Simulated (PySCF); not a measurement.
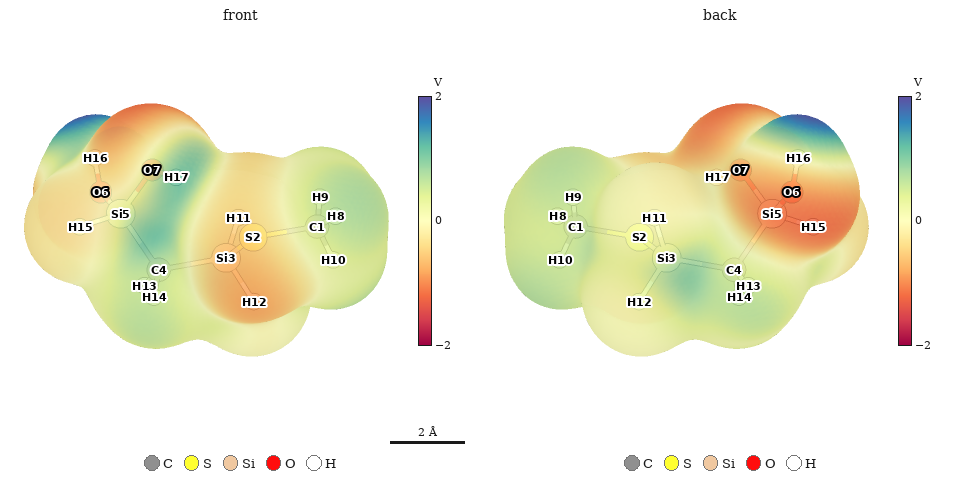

Figure 1: C$_{2}$H$_{10}$O$_{2}$SSi$_{2}$ (SMILES CS[SiH2]C[SiH](O)O). The molecular electrostatic potential painted on the density surface at 0.001 e/bohr³, seen from the front and from behind; red is negative and blue positive.

Geometry: GFN2-xTB.

Computed with PySCF, PBE0/pcSseg-1, SCF density, gas phase, non-relativistic.

```yaml
atoms:
  - { symbol: C, position_ang: [3.0741, 0.9907, -0.0175] }
  - { symbol: S, position_ang: [1.6175, 0.4075, 0.8992] }
  - { symbol: Si, position_ang: [0.6439, -0.7354, -0.6547] }
  - { symbol: C, position_ang: [-0.9325, -1.4129, 0.1202] }
  - { symbol: Si, position_ang: [-2.2308, -0.0998, 0.5810] }
  - { symbol: O, position_ang: [-3.2195, 0.0142, -0.7005] }
  - { symbol: O, position_ang: [-1.6031, 1.3843, 0.8042] }
  - { symbol: H, position_ang: [3.6697, 1.5801, 0.6716] }
  - { symbol: H, position_ang: [2.7556, 1.6036, -0.8549] }
  - { symbol: H, position_ang: [3.6473, 0.1381, -0.3683] }
  - { symbol: H, position_ang: [0.4483, 0.1805, -1.7783] }
  - { symbol: H, position_ang: [1.5941, -1.7818, -1.0447] }
  - { symbol: H, position_ang: [-1.3803, -2.1213, -0.5715] }
  - { symbol: H, position_ang: [-0.6724, -1.9767, 1.0147] }
  - { symbol: H, position_ang: [-2.9805, -0.4964, 1.7727] }
  - { symbol: H, position_ang: [-3.6503, 0.8468, -0.8745] }
  - { symbol: H, position_ang: [-0.7882, 1.4905, 1.2905] }
```

Where is the surface potential most negative and most positive?

Answer. The most negative region (about −1.2 V, or −28 kcal/mol for a unit charge) lies over O6, the most positive (about +1.8 V, or +42 kcal/mol for a unit charge) over H16. O6 is a likely acceptor of a hydrogen bond.

What dipole moment does the calculation give?

Answer. Its dipole moment is 1.44 D.

Cost: the PBE0/pcSseg-1 NMR shielding run behind this (17 atoms in its input) took 2 min on one thread of Intel Xeon at 2.5 GHz, with a peak memory of 0.84 GiB. The host was shared with other jobs, which can slow a run.
